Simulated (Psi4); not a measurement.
# CH2BCl2F (SMILES FB(Cl)CCl) at MP2/6-31G(d) (spherical functions)

Aim: the vertical ionisation energy of CH2BCl2F at MP2/6-31G* (spherical functions), from 2 runs. 

The calculation is run with Psi4 1.11.

3 further runs of the same task are left out: 3 set aside as unsound or not needed.

## (1) The structure to begin with

CH2BCl2F: 7 atoms, total charge 0, spin state singlet. As SMILES, `FB(Cl)CCl`. The coordinates come from a PBE0-D4/def2-TZVP relaxation. This is one conformer, not always the lowest.

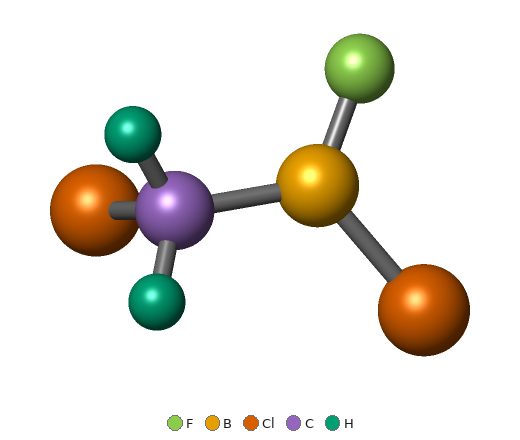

Viewed from a chosen angle; fluorine green, boron amber, chlorine orange, carbon purple, hydrogen teal.

## (2) The energy at MP2/6-31G(d) (spherical functions)

The input, ch2bcl2f.dat:

```
memory 2.2 GB

molecule geom {
  0 1
  F      1.449400    -0.768200     1.018700
  B      0.354900    -0.746900     0.290100
  Cl    -0.248500    -2.263700    -0.333500
  C     -0.356700     0.616100    -0.021200
  Cl     0.484700     1.203800    -1.493400
  H     -0.209600     1.364300     0.756900
  H     -1.413000     0.526600    -0.263300
  symmetry c1
  no_reorient
  no_com
}

set basis 6-31G*
set puream true
set e_convergence 1e-09
set d_convergence 1e-08
set scf_type pk
set num_frozen_docc 13
set mp2_type conv

energy("mp2")
print_variables()
```

On the command line:

```console
$ psi4 -i ch2bcl2f.dat -o ch2bcl2f.out -n 1
```

ch2bcl2f.out (excerpt; [...] marks lines left out):

```text
[...]
  Running in c1 symmetry.
[...]
  Nuclear repulsion =  251.699498113820738
[...]
  Multiplicity = 1
[...]
  Nalpha       = 28
  Nbeta        = 28
[...]
    Number of basis functions: 82
[...]
   @RHF iter   1: -1082.16690148173757   -5.39131e-01   3.98570e-03 ADIIS/DIIS
[...]
   @RHF iter  12: -1082.22297085296168   -5.91172e-12   5.43422e-09 DIIS
[...]
    Orbital Energies [Eh]
    ---------------------
    Doubly Occupied:
       1A   -104.828808     2A   -104.827331     3A    -26.331686
       4A    -11.294452     5A    -10.571014     6A    -10.566469
       7A     -8.039066     8A     -8.036855     9A     -8.036418
      10A     -8.035025    11A     -8.031632    12A     -8.031476
      13A     -7.732825    14A     -1.645450    15A     -1.155626
      16A     -1.127659    17A     -0.937445    18A     -0.803409
      19A     -0.724330    20A     -0.703254    21A     -0.666782
      22A     -0.625434    23A     -0.575485    24A     -0.541403
      25A     -0.494805    26A     -0.482194    27A     -0.453290
      28A     -0.442087
[...]
  @RHF Final Energy: -1082.22297085296168
   => Energetics <=
    Nuclear Repulsion Energy =            251.6994981138207379
    One-Electron Energy =               -1996.3615203103638578
    Two-Electron Energy =                 662.4390513435814682
    Total Energy =                      -1082.2229708529616801
[...]
 Multipole Moments:
 ------------------------------------------------------------------------------------
     Multipole            Electronic (a.u.)      Nuclear  (a.u.)        Total (a.u.)
 ------------------------------------------------------------------------------------
 L = 1.  Multiply by 2.5417464519 to convert [e a0] to [Debye]
 Dipole X            :        -29.0631926           28.4813852           -0.5818074
 Dipole Y            :         43.8994081          -43.6131782            0.2862298
 Dipole Z            :         38.4904925          -37.9307718            0.5597207
 Magnitude           :                                                    0.8565714
[...]
	SCS-MP2 Total Energy (a.u.)        : -1082.83038908479307
	SOS-MP2 Total Energy (a.u.)        : -1082.82074473534612
	SCSN-MP2 Total Energy (a.u.)       : -1082.51668117950112
[...]
	SOS-PI-MP2 Total Energy (a.u.)     : -1082.86672734168337
[...]
	MP2 Total Energy (a.u.)            : -1082.84967778368627
[...]
```

It took 4.2 s on 1 thread of Intel Xeon 6975P-C (Granite Rapids), shared host; peak memory 0.38 GiB.

## (3) The doublet cation, same level

The input, ch2bcl2f.xyz:

```xyz
7
CH2BCl2F
F      1.449400    -0.768200     1.018700
B      0.354900    -0.746900     0.290100
Cl    -0.248500    -2.263700    -0.333500
C     -0.356700     0.616100    -0.021200
Cl     0.484700     1.203800    -1.493400
H     -0.209600     1.364300     0.756900
H     -1.413000     0.526600    -0.263300
```

The input, calc.py:

```python
import psi4

psi4.set_memory(2200000000)
psi4.set_num_threads(1)
psi4.core.set_output_file('psi4.out', False)

with open('ch2bcl2f.xyz') as f:
    atoms = ''.join(f.readlines()[2:])
geom = psi4.geometry('1 2\n' + atoms + 'symmetry c1')

psi4.set_options({
    'basis': '6-31G*',
    'reference': 'uhf',
    'puream': True,
    'e_convergence': 1e-09,
    'd_convergence': 1e-08,
    'scf_type': 'pk',
    'num_frozen_docc': 13,
    'mp2_type': 'conv',
    'maxiter': 100,
})

energy_value = psi4.energy('mp2', molecule=geom)
print(f'total energy {energy_value:.8f} hartree = {energy_value * 27.211386:.5f} eV')
for k, v in sorted(psi4.core.scalar_variables().items()):
    print(f'{k:45s} {v:18.10f}')
```

On the command line:

```console
$ python calc.py
```

psi4.out (excerpt; [...] marks lines left out):

```text
[...]
  Running in c1 symmetry.
[...]
  Nuclear repulsion =  251.699498113820709
[...]
  Multiplicity = 2
[...]
  Nalpha       = 28
  Nbeta        = 27
[...]
    Number of basis functions: 82
[...]
   @UHF iter   1: -1081.72252616862079   -9.47560e-02   4.81174e-03 DIIS/ADIIS
[...]
   @UHF iter  26: -1081.83238548207078   -3.41061e-12   7.43349e-09 DIIS
[...]
   @S^2 Observed:                7.592121940E-01
[...]
  @UHF Final Energy: -1081.83238548207078
   => Energetics <=
    Nuclear Repulsion Energy =            251.6994981138207095
    One-Electron Energy =               -1982.7513078362162560
    Two-Electron Energy =                 649.2194242403247699
    Total Energy =                      -1081.8323854820707766
  UHF NO Occupations:
  HONO-2 :   26  A 1.9988572
  HONO-1 :   27  A 1.9971104
[...]
 Multipole Moments:
 ------------------------------------------------------------------------------------
     Multipole            Electronic (a.u.)      Nuclear  (a.u.)        Total (a.u.)
 ------------------------------------------------------------------------------------
 L = 1.  Multiply by 2.5417464519 to convert [e a0] to [Debye]
 Dipole X            :          2.1930970           -2.8937503           -0.7006533
 Dipole Y            :         -0.8468587            3.3574661            2.5106074
 Dipole Z            :         -0.8966387            0.2293251           -0.6673137
 Magnitude           :                                                    2.6906081
[...]
	SCS-MP2 Total Energy (a.u.)        : -1082.42204240988644
	SOS-MP2 Total Energy (a.u.)        : -1082.36826176032605
	SCSN-MP2 Total Energy (a.u.)       : -1082.11634731174991
[...]
	SOS-PI-MP2 Total Energy (a.u.)     : -1082.45757447336860
[...]
	MP2 Total Energy (a.u.)            : -1082.44029099596469
[...]
```

The script printed:

```text
total energy -1082.44029100 hartree = -29454.70058 eV
CURRENT CORRELATION ENERGY                         -0.6079055139
CURRENT ENERGY                                  -1082.4402909960
CURRENT REFERENCE ENERGY                        -1081.8323854821
DD SOLVATION ENERGY                                 0.0000000000
HF KINETIC ENERGY                                1082.1890560362
HF POTENTIAL ENERGY                             -2164.0214415183
HF TOTAL ENERGY                                 -1081.8323854821
HF VIRIAL RATIO                                     1.9996704175
MP2 CORRELATION ENERGY                             -0.6079055139
MP2 DOUBLES ENERGY                                 -0.6079055139
MP2 OPPOSITE-SPIN CORRELATION ENERGY               -0.4465635652
MP2 SAME-SPIN CORRELATION ENERGY                   -0.1613419487
MP2 SINGLES ENERGY                                  0.0000000000
MP2 TOTAL ENERGY                                -1082.4402909960
NUCLEAR REPULSION ENERGY                          251.6994981138
ONE-ELECTRON ENERGY                             -1982.7513078362
PCM POLARIZATION ENERGY                             0.0000000000
PE ENERGY                                           0.0000000000
SCF ITERATION ENERGY                            -1081.8323854821
SCF ITERATIONS                                     26.0000000000
SCF TOTAL ENERGY                                -1081.8323854821
SCS(N)-MP2 CORRELATION ENERGY                      -0.2839618297
SCS(N)-MP2 TOTAL ENERGY                         -1082.1163473117
SCS-MP2 CORRELATION ENERGY                         -0.5896569278
SCS-MP2 TOTAL ENERGY                            -1082.4220424099
SCS-MP2-VDW CORRELATION ENERGY                     -0.6522723378
SCS-MP2-VDW TOTAL ENERGY                        -1082.4846578199
SOS-MP2 CORRELATION ENERGY                         -0.5358762783
SOS-MP2 TOTAL ENERGY                            -1082.3682617603
SOS-PI-MP2 CORRELATION ENERGY                      -0.6251889913
SOS-PI-MP2 TOTAL ENERGY                         -1082.4575744734
TWO-ELECTRON ENERGY                               649.2194242403
```

Wall time 6 s (1 thread of Intel Xeon 6975P-C (Granite Rapids), shared host); peak memory 0.38 GiB.

## (4) What came out

Level: MP2/6-31G* (spherical functions), 13 core orbitals frozen.

| quantity | value |
| --- | --- |
| singlet CH2BCl2F: total energy | -1082.84968 Eh |
| singlet CH2BCl2F: HOMO energy (Hartree–Fock orbitals) | -12.03 eV |
| singlet CH2BCl2F: LUMO energy (Hartree–Fock orbitals) | 2.84 eV |
| singlet CH2BCl2F: HOMO–LUMO gap (Hartree–Fock orbitals) | 14.87 eV |
| singlet CH2BCl2F: correlation energy (13 core orbitals frozen) | -626.7 mEh |
| doublet cation: total energy | -1082.44029 Eh |
| doublet cation: HOMO energy (Hartree–Fock orbitals) (highest over α and β) | -17.55 eV |
| doublet cation: LUMO energy (Hartree–Fock orbitals) (lowest over α and β) | -9.18 eV |
| doublet cation: correlation energy (13 core orbitals frozen) | -607.9 mEh |
| doublet cation: ⟨S²⟩ of the reference determinant | 0.759 |
| vertical ionisation energy (to the doublet cation) | 11.140 eV |

Removing an electron at fixed nuclei costs 11.14 eV (1075 kJ/mol).
